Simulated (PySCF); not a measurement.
**C6H10 (1-Hexyne) at 6 levels**

Wanted: a comparison of 6 runs (B3LYP/6-31G*, BLYP/6-31G*, M06-L/6-31G*, PBE0/6-31G*, TPSS/6-31G*, r2SCAN/6-31G*) of C6H10 (1-Hexyne). 

The results are computed with PySCF 2.14.0.

## Step 1: The system as given

C6H10: 16 atoms, total charge 0, spin state singlet. As SMILES, `C#CCCCC`. The shape is that of a GFN2-xTB optimisation. This is one conformer, not always the lowest.

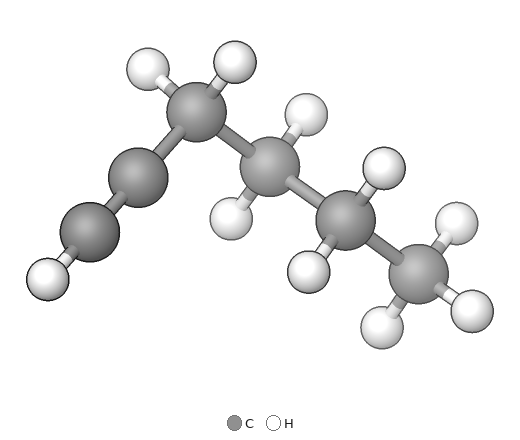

The structure, seen from a chosen angle (carbon grey, hydrogen white).

## Step 2: A single-point energy at B3LYP/6-31G(d) (spherical functions) (run 1)

Input file geometry.xyz:

```xyz
16

C      2.635520     0.572760    -1.470670
C      2.060730    -0.098820    -0.664240
C      1.358430    -0.919090     0.301860
C     -0.162050    -0.833620     0.129200
C     -0.693650     0.568000     0.415480
C     -2.206440     0.642580     0.250090
H      3.145770     1.168150    -2.166570
H      1.685520    -1.956400     0.181160
H      1.634230    -0.590100     1.308530
H     -0.633700    -1.547180     0.809530
H     -0.424990    -1.119180    -0.892120
H     -0.214220     1.276340    -0.263760
H     -0.426750     0.854490     1.435990
H     -2.492470     0.385910    -0.767610
H     -2.700170    -0.050230     0.928790
H     -2.565760     1.646400     0.464340
```

Input file job.py:

```python
from pyscf import gto, dft

mol = gto.M(
    atom='geometry.xyz',
    charge=0,
    max_memory=1860,
    verbose=3,
    basis='6-31g*',
)

mf = dft.RKS(mol, xc='b3lyp')
mf.conv_tol = 1e-10
mf.grids.level = 5
mf.kernel()
if not mf.converged:
    mf = mf.newton().run(mf.mo_coeff, mf.mo_occ)

etot = mf.e_tot
print('Final energy', etot)
```

Run with:

```console
$ OMP_NUM_THREADS=1 python job.py
```

Output:

```text
converged SCF energy = -234.588218968589
Final energy -234.58821896858854
```

Wall time 41 s (1 thread of Intel Xeon at 2.70GHz, shared host); peak memory 0.56 GiB.

## Step 3: The energy at BLYP/6-31G(d) (spherical functions) (run 2)

Input file input.xyz:

```xyz
16
C6H10
C      2.635520     0.572760    -1.470670
C      2.060730    -0.098820    -0.664240
C      1.358430    -0.919090     0.301860
C     -0.162050    -0.833620     0.129200
C     -0.693650     0.568000     0.415480
C     -2.206440     0.642580     0.250090
H      3.145770     1.168150    -2.166570
H      1.685520    -1.956400     0.181160
H      1.634230    -0.590100     1.308530
H     -0.633700    -1.547180     0.809530
H     -0.424990    -1.119180    -0.892120
H     -0.214220     1.276340    -0.263760
H     -0.426750     0.854490     1.435990
H     -2.492470     0.385910    -0.767610
H     -2.700170    -0.050230     0.928790
H     -2.565760     1.646400     0.464340
```

Input file job.py:

```python
# 1-Hexyne
from pyscf import gto, dft

molecule = gto.Mole()
molecule.atom = 'input.xyz'
molecule.spin = 0
molecule.charge = 0
molecule.verbose = 4
molecule.basis = '6-31g*'
molecule.max_memory = 1860
molecule.build()

myscf = dft.RKS(molecule, xc='blyp')
myscf.grids.level = 5
myscf.conv_tol = 1e-10
myscf.kernel()
if not myscf.converged:
    myscf = myscf.newton().run(myscf.mo_coeff, myscf.mo_occ)

e_final = myscf.e_tot
print(f'total energy: {e_final:.8f} hartree')
```

Run with:

```console
$ OMP_NUM_THREADS=1 python job.py
```

Output:

```text
PySCF version 2.14.0

[... 90 lines left out ...]
converged SCF energy = -234.438607593523
total energy: -234.43860759 hartree
```

Run time: 42 s. Hardware: 1 thread of Intel Xeon at 2.70GHz, shared host; peak memory 0.55 GiB.

Runs 3 to 5 aren't shown in full; the table further down has their settings and results.

## Step 4: The energy at r2SCAN/6-31G(d) (spherical functions) (run 6)

Input file job.py:

```python
from pyscf import gto, dft

mol = gto.M(
    atom='''
C        2.635520       0.572760      -1.470670
C        2.060730      -0.098820      -0.664240
C        1.358430      -0.919090       0.301860
C       -0.162050      -0.833620       0.129200
C       -0.693650       0.568000       0.415480
C       -2.206440       0.642580       0.250090
H        3.145770       1.168150      -2.166570
H        1.685520      -1.956400       0.181160
H        1.634230      -0.590100       1.308530
H       -0.633700      -1.547180       0.809530
H       -0.424990      -1.119180      -0.892120
H       -0.214220       1.276340      -0.263760
H       -0.426750       0.854490       1.435990
H       -2.492470       0.385910      -0.767610
H       -2.700170      -0.050230       0.928790
H       -2.565760       1.646400       0.464340
''',
    spin=0,
    charge=0,
    max_memory=1860,
    basis='6-31g*',
    verbose=4,
)

mf = dft.RKS(mol, xc='r2scan')
mf.grids.level = 5
mf.conv_tol = 1e-10
mf.kernel()
if not mf.converged:
    mf = mf.newton().run(mf.mo_coeff, mf.mo_occ)

etot = mf.e_tot
print('E = %.10f Eh' % etot)
```

Run with:

```console
$ OMP_NUM_THREADS=1 python job.py
```

Output:

```text
PySCF version 2.14.0

[... 89 lines left out ...]
converged SCF energy = -234.424196841311
E = -234.4241968413 Eh
```

Run time: 71 s. Hardware: 1 thread of Intel Xeon at 2.70GHz, shared host; peak memory 0.61 GiB.

## Step 5: Overview of the runs

| run | level | energy (Eh) | dipole moment (D) | HOMO energy (eV) | LUMO energy (eV) | wall time |
| --- | --- | --- | --- | --- | --- | --- |
| 1 | B3LYP/6-31G* (spherical functions) | -234.588219 | 0.60 | -7.02 | 1.61 | 41 s |
| 2 | BLYP/6-31G* (spherical functions) | -234.438608 | 0.60 | -5.80 | 0.96 | 42 s |
| 3 | M06-L/6-31G* (spherical functions) | -234.544360 | 0.64 | -6.32 | 1.06 | 77 s |
| 4 | PBE0/6-31G* (spherical functions) | -234.290634 | 0.62 | -7.32 | 1.82 | 45 s |
| 5 | TPSS/6-31G* (spherical functions) | -234.625934 | 0.61 | -6.08 | 1.00 | 73 s |
| 6 | r2SCAN/6-31G* (spherical functions) | -234.424197 | 0.65 | -6.31 | 1.03 | 71 s |

## Step 6: Outcome

| quantity | value |
| --- | --- |
| run 6: total energy | -234.42420 Eh |
| run 6: dipole moment | 0.65 D |
| run 6: HOMO energy | -6.31 eV |
| run 6: LUMO energy | 1.03 eV |
| run 6: HOMO–LUMO gap | 7.34 eV |

**Reading.** The dipole moment (its size) runs from 0.60 D (B3LYP/6-31G*) to 0.65 D (r2SCAN/6-31G*). The HOMO–LUMO gap runs from 6.76 eV (BLYP/6-31G*) to 9.15 eV (PBE0/6-31G*). Totals of different functionals can't be ranked against each other. All runs together took 5.8 min, the longest 77 s.
